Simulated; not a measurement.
# Molecular dynamics of amorphous Hg30Se17S13 (60 atoms), part 2 of 3

Aim: follow amorphous Hg30Se17S13 (60 atoms) for a short time with forces from DFT, then look at structure and electrons in the last frame.

Kohn-Sham DFT, PBE, PAW (set soft_2, large core), plane waves.

The cell: 30 Hg, 17 Se and 13 S. The quench rate of 200 K/ps far exceeds what a furnace or splat quench reaches. The starting topology of bonds comes from the classical model. Only the Γ point is sampled, in a cell whose shortest periodic width is 12 Å. Spin–orbit coupling is left out.

So far. Step 2 (Single point at the start): Neighbours are counted within 3.35 Å (Hg-Se), 3.15 Å (Hg-S).

### Step 3. Dynamics started at 300 K

Without a thermostat the total energy must stay constant, which tests forces and time step. The time step is 2.0 fs.

Input file input.yaml:

```yaml
crystal:
  lattice:
    - [11.9488, 0.0, 0.0]
    - [0.0, 11.9488, 0.0]
    - [0.0, 0.0, 11.9488]
  atoms:
    [... the 60 atom lines of step 2 ...]
kpoints:
  mp_grid: { grid: [1, 1, 1] }
hamiltonian:
  xc: pbe
  pseudopotentials: { kind: paw, core: large }
scf:
  occupations: { method: gaussian, width: 0.025 }
output:
  forces: true
md:
  timestep: 2.0
  n_steps: 200
  ensemble: nve
  temperature: 300
  initial_velocities: maxwell_boltzmann
  seed: 8687
```

The run is started by

```bash
> dft run input.yaml --threads 4 --pin off --max-ram 8192MiB --backend cpu --events-out ev --progress --plain --runs-dir out
```

Numbers of over 12 decimals in the logs are rounded to 6 here.

What it wrote:

```text
Warning: md: disabling space-group detection — thermal motion breaks the input geometry's symmetry, so no spatial operation reduces the k-mesh or symmetrises the density; time reversal is kept, so that k and −k are solved as one point where they differ and the mesh holds both, and exact exchange and, on two spinor components, a DFT+U term hold to it where the run has them: [...]
[...]
Crystal: 60 atoms, lattice volume = 1705.976 Å³
Basis set: ecut = 420 eV, 33371 PW (Γ), exchange–correlation on 160×160×160 points (8 copies of the dense FFT grid, shifted against one another)
Bands: 330, of which v1, the nominal top of the filled ones, is band 270 counted from 1 (269 counted from 0)
Symmetry: 1 space group operations
k-points: 1
[...]
SCF iter   1: F=—  HF=-385810.876555 eV  |F-HF|=—  |Δ(HF+E_count)|=         —  Δρ=2.04e-2  dr2=1.57e1  ethr=3.10e-3  ⟨swp⟩=8.0  Hψ=1585  notcnv=0  defer=24
[...]
SCF iter  14: F=-385808.363462 eV  HF=-385808.363462 eV  |F-HF|=2.58e-8  |Δ(HF+E_count)|=   9.26e-9  Δρ=9.13e-7  dr2=3.43e-8  ethr=1.11e-11  ⟨swp⟩=4.0  Hψ=1114  notcnv=0
SCF 1 converged in 14 iterations: F = -385808.363462 eV  dr2 = 3.43e-8
[...]
md step     0: t =     0.00 fs  T =   300.0 K  F+E_penalty+E_count = -385808.36346240 eV  E_kin = 2.287902 eV  conserved = -385806.07556042 eV  (14 SCF iters)
[... from here on, the SCF cycles and remarks between the steps are left out ...]
md step     1: t =     2.00 fs  T =   303.9 K  F+E_penalty+E_count = -385808.39358958 eV  E_kin = 2.318009 eV  conserved = -385806.07558081 eV  (10 SCF iters)
md step     2: t =     4.00 fs  T =   309.0 K  F+E_penalty+E_count = -385808.43239324 eV  E_kin = 2.356784 eV  conserved = -385806.07560880 eV  (10 SCF iters)
md step     3: t =     6.00 fs  T =   315.2 K  F+E_penalty+E_count = -385808.47948793 eV  E_kin = 2.403844 eV  conserved = -385806.07564373 eV  (9 SCF iters)
md step     4: t =     8.00 fs  T =   322.4 K  F+E_penalty+E_count = -385808.53439432 eV  E_kin = 2.458710 eV  conserved = -385806.07568433 eV  (9 SCF iters)
md step     5: t =    10.00 fs  T =   330.5 K  F+E_penalty+E_count = -385808.59655633 eV  E_kin = 2.520827 eV  conserved = -385806.07572925 eV  (3 SCF iters)
md step     6: t =    12.00 fs  T =   339.6 K  F+E_penalty+E_count = -385808.66536191 eV  E_kin = 2.589585 eV  conserved = -385806.07577707 eV  (4 SCF iters)
md step     7: t =    14.00 fs  T =   349.4 K  F+E_penalty+E_count = -385808.74016598 eV  E_kin = 2.664341 eV  conserved = -385806.07582530 eV  (4 SCF iters)
md step     8: t =    16.00 fs  T =   359.9 K  F+E_penalty+E_count = -385808.82031385 eV  E_kin = 2.744441 eV  conserved = -385806.07587253 eV  (3 SCF iters)
md step     9: t =    18.00 fs  T =   371.0 K  F+E_penalty+E_count = -385808.90516431 eV  E_kin = 2.829247 eV  conserved = -385806.07591742 eV  (3 SCF iters)
md step    10: t =    20.00 fs  T =   382.6 K  F+E_penalty+E_count = -385808.99411038 eV  E_kin = 2.918151 eV  conserved = -385806.07595980 eV  (10 SCF iters)
md step    11: t =    22.00 fs  T =   394.8 K  F+E_penalty+E_count = -385809.08659596 eV  E_kin = 3.010597 eV  conserved = -385806.07599888 eV  (4 SCF iters)
md step    12: t =    24.00 fs  T =   407.3 K  F+E_penalty+E_count = -385809.18212823 eV  E_kin = 3.106095 eV  conserved = -385806.07603369 eV  (4 SCF iters)
md step    13: t =    26.00 fs  T =   420.2 K  F+E_penalty+E_count = -385809.28028416 eV  E_kin = 3.204219 eV  conserved = -385806.07606505 eV  (3 SCF iters)
md step    14: t =    28.00 fs  T =   433.3 K  F+E_penalty+E_count = -385809.38071088 eV  E_kin = 3.304618 eV  conserved = -385806.07609324 eV  (4 SCF iters)
md step    15: t =    30.00 fs  T =   446.7 K  F+E_penalty+E_count = -385809.48312005 eV  E_kin = 3.407001 eV  conserved = -385806.07611879 eV  (4 SCF iters)
md step    16: t =    32.00 fs  T =   460.4 K  F+E_penalty+E_count = -385809.58727584 eV  E_kin = 3.511132 eV  conserved = -385806.07614367 eV  (4 SCF iters)
md step    17: t =    34.00 fs  T =   474.3 K  F+E_penalty+E_count = -385809.69297851 eV  E_kin = 3.616809 eV  conserved = -385806.07616914 eV  (4 SCF iters)
md step    18: t =    36.00 fs  T =   488.3 K  F+E_penalty+E_count = -385809.80004480 eV  E_kin = 3.723849 eV  conserved = -385806.07619581 eV  (5 SCF iters)
md step    19: t =    38.00 fs  T =   502.5 K  F+E_penalty+E_count = -385809.90828709 eV  E_kin = 3.832062 eV  conserved = -385806.07622523 eV  (3 SCF iters)
md step    20: t =    40.00 fs  T =   516.8 K  F+E_penalty+E_count = -385810.01749401 eV  E_kin = 3.941235 eV  conserved = -385806.07625867 eV  (13 SCF iters)
md step    21: t =    42.00 fs  T =   531.2 K  F+E_penalty+E_count = -385810.12741641 eV  E_kin = 4.051121 eV  conserved = -385806.07629585 eV  (6 SCF iters)
md step    22: t =    44.00 fs  T =   545.7 K  F+E_penalty+E_count = -385810.23776169 eV  E_kin = 4.161425 eV  conserved = -385806.07633648 eV  (4 SCF iters)
md step    23: t =    46.00 fs  T =   560.1 K  F+E_penalty+E_count = -385810.34819832 eV  E_kin = 4.271819 eV  conserved = -385806.07637936 eV  (5 SCF iters)
[...]
md step   193: t =   386.00 fs  T =  1051.0 K  F+E_penalty+E_count = -385814.09721578 eV  E_kin = 8.015333 eV  conserved = -385806.08188291 eV  (4 SCF iters)
md step   194: t =   388.00 fs  T =  1041.0 K  F+E_penalty+E_count = -385814.01973179 eV  E_kin = 7.939242 eV  conserved = -385806.08048964 eV  (4 SCF iters)
md step   195: t =   390.00 fs  T =  1025.1 K  F+E_penalty+E_count = -385813.89741907 eV  E_kin = 7.818038 eV  conserved = -385806.07938072 eV  (4 SCF iters)
md step   196: t =   392.00 fs  T =  1005.3 K  F+E_penalty+E_count = -385813.74534171 eV  E_kin = 7.666806 eV  conserved = -385806.07853573 eV  (4 SCF iters)
md step   197: t =   394.00 fs  T =   983.1 K  F+E_penalty+E_count = -385813.57531932 eV  E_kin = 7.497428 eV  conserved = -385806.07789179 eV  (4 SCF iters)
md step   198: t =   396.00 fs  T =   959.7 K  F+E_penalty+E_count = -385813.39658474 eV  E_kin = 7.319201 eV  conserved = -385806.07738363 eV  (4 SCF iters)
md step   199: t =   398.00 fs  T =   936.2 K  F+E_penalty+E_count = -385813.21659474 eV  E_kin = 7.139635 eV  conserved = -385806.07695969 eV  (3 SCF iters)
md step   200: t =   400.00 fs  T =   913.3 K  F+E_penalty+E_count = -385813.04170812 eV  E_kin = 6.965123 eV  conserved = -385806.07658559 eV  (10 SCF iters)
SCF converged after 10 iterations
Free energy (F): -385813.041708 eV
[...]
Internal energy: -385813.041708 eV  (E = F + TS)
E sigma→0 (E₀):  -385813.041708 eV
Fermi energy:    6.211500 eV
[...]
--- Forces (eV/Å), atoms counted from 1 ---
  atom   1  Hg    -0.24343179    -0.69211403    -0.66224011
  atom   2  Hg     0.01320659     0.70221675     0.05177235
  atom   3  Hg     0.25346194     0.51185830    -0.34016027
  atom   4  Hg     0.18590735     0.29145014    -0.27986742
  atom   5  Hg    -0.06449244     0.02717527     0.07842855
  atom   6  Hg    -0.69216631     0.12137859     0.25253100
  atom   7  Hg     0.23601382    -0.49498756    -0.45145584
  atom   8  Hg    -0.10391854    -0.12755555    -0.03579733
  atom   9  Hg    -0.34006052     0.52770297    -0.27066349
  atom  10  Hg    -0.05891603     0.22825653    -0.31428277
  atom  11  Hg    -0.64550506    -0.73950573    -0.26751192
  atom  12  Hg     0.27802415     0.29310538     0.43418431
  atom  13  Hg    -0.23323357    -0.14331731     0.13118306
  atom  14  Hg    -0.33206507    -0.11453491    -0.14194089
[...]
atom  59  S     -0.16082957    -0.59419514     0.03393432
  atom  60  S      1.25346990    -0.20819197     0.77703189
  max |Σ_I F_I| component: 4.22e-5 eV/Å
--- MD trajectory: 200 steps, t = 0.0 → 400.0 fs ---
  final state: T = 913.3 K   F+E_penalty+E_count = -385813.04170812 eV   E_kin = 6.965123 eV
  conserved energy: peak-to-peak 1.524e-2 eV (2.540e-4 eV/atom) over 400.0 fs
```

Run time: 26 min. Hardware: 4 threads of Arm Neoverse V2, shared host; peak memory 2 GiB; 1.7 h of CPU time.

The program notes that it switched symmetry off.

Rows from the run:

```
time (fs)  T (K)  potential (meV/atom)  conserved (meV/atom)
      0.0    300                   0.0                  0.00
     26.0    420                 -15.3                 -0.01
     54.0    617                 -40.3                 -0.02
     80.0    769                 -59.6                 -0.01
    106.0    912                 -77.8                 -0.05
    134.0    858                 -71.0                 -0.06
    160.0    853                 -70.3                 -0.03
    186.0    860                 -71.2                 -0.07
    214.0    841                 -68.8                 -0.02
    240.0    972                 -85.5                 -0.06
    266.0    909                 -77.4                 -0.06
    294.0    801                 -63.7                 -0.01
    320.0    906                 -77.1                 -0.03
    346.0    961                 -84.1                 -0.04
    374.0    903                 -76.7                  0.00
    400.0    913                 -78.0                 -0.02
```

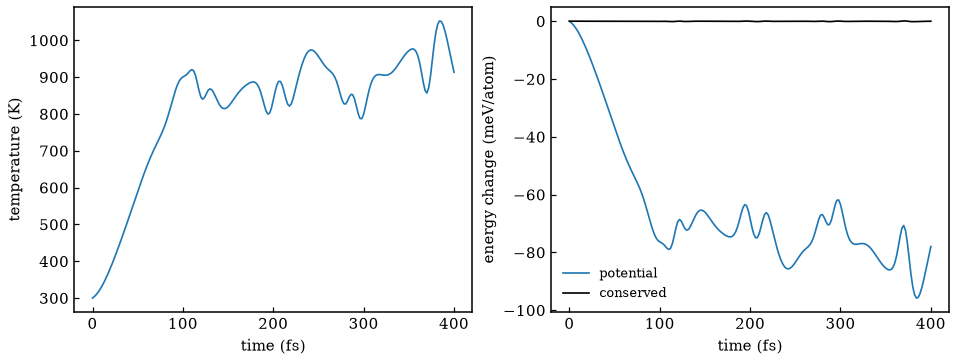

Temperature and energies against time.

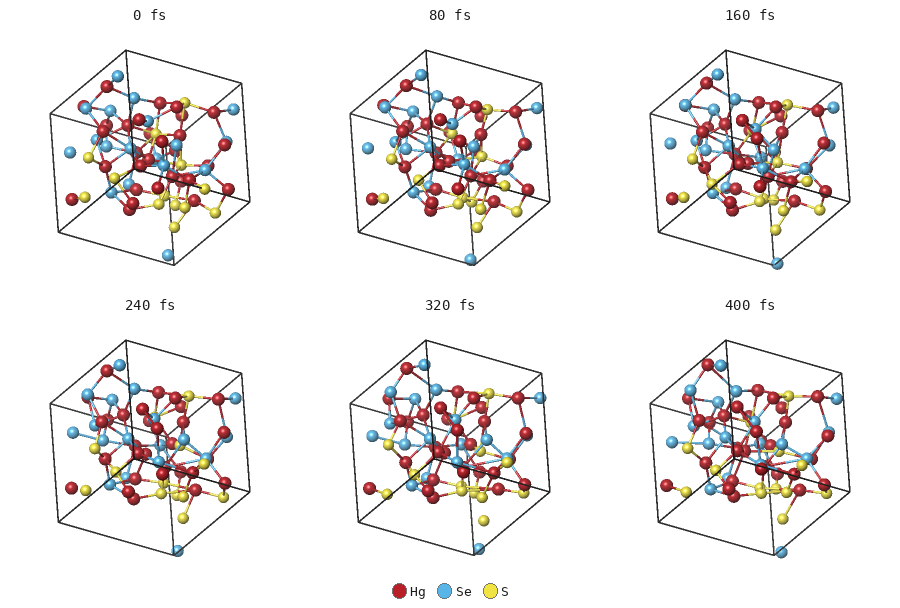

6 frames of the run. Bonds to atoms that aren't drawn are left out.

Mean square displacement from the first frame to the last: Hg 0.65 Å², Se 0.60 Å², S 0.60 Å².

The mean square displacement by time lag:

```
time lag (fs)  Hg (Å²)  S (Å²)  Se (Å²)
          2.0   3.3e-5  3.5e-4   1.0e-4
         26.0  0.00560  0.0525   0.0173
         42.0   0.0144   0.115   0.0431
         68.0   0.0362   0.216   0.0994
         92.0   0.0635   0.288    0.153
        108.0   0.0848   0.326    0.184
        134.0    0.124   0.370    0.224
        158.0    0.164   0.408    0.253
        174.0    0.192   0.439    0.272
        200.0    0.240   0.489    0.307
```

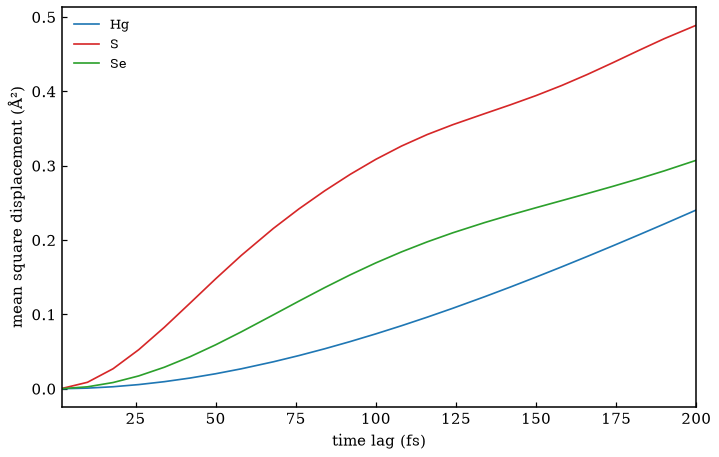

Mean square displacement against time lag.

Over the second half of 400 fs the temperature averages 910 K with swings of 61 K r.m.s. The conserved energy stays within 0.25 meV/atom, peak to peak. From first frame to last Hg has the largest mean square displacement, 0.65 Å² at the end; the farthest move is 1.49 Å. The mean temperature of 910 K lies well off the 300 K of the input: without a thermostat, the energy that the start releases heats the cell. The run spans 0.40 ps, too short for its means to be equilibrium values.

### Step 4. Distances and neighbours late in the run

The g(r) is a mean over the second half; what follows it is taken at the last frame.

Bonds before and after, by the cutoffs listed below:

```
 pair  bonds before  bonds after  mean before (Å)  mean after (Å)  spread before (Å)  spread after (Å)
Hg-Se            64           57            2.789           2.820              0.142             0.181
```

Density 7.57 g/cm³, 28.43 Å³ an atom.

Mean of 14 frames. Pair distribution functions g(r), in bins of 0.2 Å:

```
r (Å)  total  Hg-Hg  Hg-Se  Hg-S  Se-Se  Se-S   S-S
 1.80   0.05   0.00   0.00  0.00   0.00  0.00  1.01
 2.00   0.03   0.00   0.00  0.00   0.00  0.00  0.56
 2.20   0.14   0.00   0.02  0.38   0.20  0.00  0.85
 2.40   0.80   0.00   0.63  2.38   0.68  0.00  1.00
 2.60   1.73   0.15   3.23  3.38   0.53  0.00  0.09
 2.80   1.66   0.45   3.49  1.86   1.30  0.00  0.95
 3.00   0.96   0.43   1.75  1.12   0.84  0.00  0.97
 3.20   0.78   0.72   0.79  0.90   1.19  0.12  1.34
 3.40   0.66   0.94   0.63  0.56   0.64  0.08  1.44
 3.60   1.04   1.76   0.71  0.88   0.96  0.46  1.55
 3.80   1.17   1.64   0.93  1.08   0.96  0.88  1.76
 4.00   1.17   1.35   0.94  0.92   1.43  1.50  1.44
 4.20   1.02   0.92   0.70  0.83   1.88  1.33  1.96
 4.40   1.18   1.36   0.95  0.85   1.21  1.54  2.04
 4.60   1.09   1.13   0.86  0.91   1.23  1.65  1.39
 4.80   1.01   1.02   0.68  0.97   1.37  1.44  1.40
 5.00   0.95   0.82   0.86  0.95   1.27  1.17  1.13
 5.20   0.94   1.05   0.92  0.80   1.16  0.87  0.92
 5.40   0.93   1.01   1.10  0.83   0.68  0.62  1.08
 5.60   0.98   0.96   1.06  0.98   1.08  0.82  0.73
 5.80   1.01   1.02   1.19  1.05   0.66  0.88  0.63
```

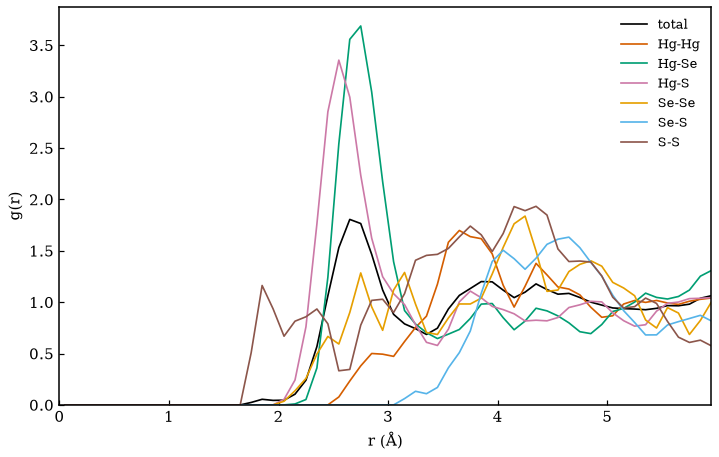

Pair distribution functions, lightly smoothed.

Bonds by pair of elements; cutoffs follow the first minimum of g(r), held within bounds set by covalent radii, and pairs that aren't listed don't count as bonded:

```
pair A-B  cutoff (Å)  bonds  mean length (Å)  spread (Å)  shortest (Å)  B about A  A about B
   Hg-Se        3.23     57             2.82       0.181          2.46        1.9       3.35
    Hg-S        3.15     38             2.68       0.248          2.29       1.27       2.92
   Se-Se        2.71      1             2.48           0          2.48      0.118      0.118
     S-S        2.37      1             2.34           0          2.34      0.154      0.154
```

The cutoff for Hg-S falls short of the minimum of g(r), so counts run low and odd coordinations can be artefacts.

How many atoms have how many bonded neighbours:

```
element  mean  1  2   3  4  5  6
     Hg  3.17  0  6  14  9  1  0
      S  3.08  1  2   7  2  0  1
     Se  3.47  0  3   6  5  3  0
```

Bond angles, per cent of each kind in bins of 5°:

```
angle (°)  Hg-Se-Hg  S-Hg-Se  Hg-S-Hg  Se-Hg-Se  S-Hg-S
    55–60       1.3      0.0      0.0       0.0     0.0
    60–65       1.3      0.0      6.5       2.6     0.0
    65–70       1.3      1.6      4.3       0.0     0.0
    70–75       5.2      0.0      6.5       5.1    18.2
    75–80       5.2      4.8      2.2       2.6     0.0
    80–85      10.4      3.2      6.5       5.1     9.1
    85–90      14.3      8.1      4.3      12.8     0.0
    90–95       6.5      6.5      8.7       5.1     9.1
   95–100       2.6     14.5     10.9      15.4     0.0
  100–105      10.4      3.2      6.5      10.3     9.1
  105–110       9.1      9.7      4.3       5.1     9.1
  110–115       7.8      3.2      6.5       5.1     0.0
  115–120       5.2      6.5      4.3       5.1     9.1
  120–125       0.0      6.5      2.2       0.0     9.1
  125–130       1.3      9.7      2.2       7.7     0.0
  130–135       3.9      1.6      6.5       5.1     9.1
  135–140       2.6      1.6      4.3       2.6     0.0
  140–145       2.6      3.2      4.3       0.0     0.0
  145–150       1.3      4.8      2.2       2.6     0.0
  150–155       0.0      0.0      4.3       0.0     0.0
  155–160       5.2      3.2      0.0       5.1     9.1
  160–165       0.0      3.2      0.0       0.0     0.0
  165–170       2.6      1.6      2.2       2.6     0.0
  170–175       0.0      1.6      0.0       0.0     9.1
  175–180       0.0      1.6      0.0       0.0     0.0
```

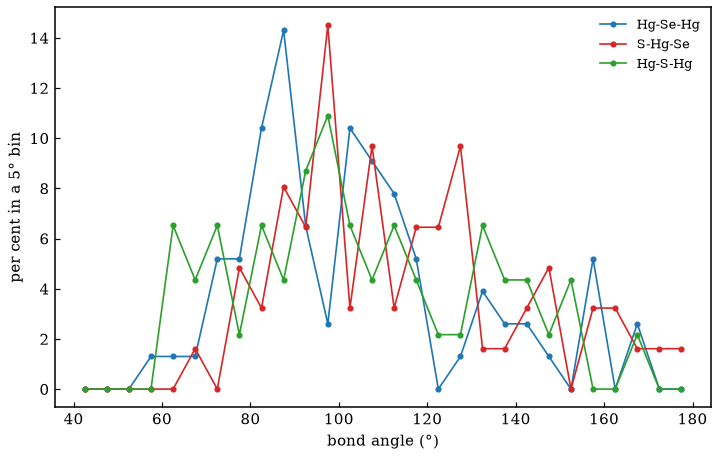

Distributions of the most common bond angles.

Bond angles (no mean is given where the spread exceeds 20°):

```
   angle  count  mean (°)  spread (°)
Hg-Se-Hg     77         -           -
 S-Hg-Se     62         -           -
 Hg-S-Hg     46         -           -
Se-Hg-Se     39         -           -
  S-Hg-S     11         -           -
```

Bond length by coordination (bonds to H left out):

```
element  coordination  atoms  mean bond length (Å)
     Hg             2      6                  2.76
     Hg             3     14                  2.73
     Hg             4      9                  2.79
     Hg             5      1                  2.81
      S             1      1                  2.54
      S             2      2                  2.65
      S             3      7                  2.57
      S             4      2                  2.75
      S             6      1                   2.9
     Se             2      3                  2.65
     Se             3      6                  2.76
     Se             4      5                  2.81
     Se             5      3                  2.92
```

Rings of the network by King's shortest-path rule, up to 12 atoms, one path for each pair of neighbours; H, halogens, alkali and alkaline-earth atoms are left out, and the last column divides by all other atoms, bonded or not:

```
ring size (atoms)  rings  per network atom
                4     11             0.183
                5      2             0.033
                6     15              0.25
                7      1             0.017
                8     31             0.517
                9      6               0.1
               10     19             0.317
               11      2             0.033
               12      5             0.083
```

Rings of 8 atoms are the most common (34 % of those counted); sizes run from 4 to 12, where the search stops.

[end of part 2 of 3]

[Logs are printed without paths, hosts, clocks, repeated set-up lines and the standing remarks that a program may print on its own settings, such as how far it seeks lower states.]

[Hosts, paths, dates, database ids (printed as entryN), source tags and the programs' standing remarks are cut or masked in the printed files.]
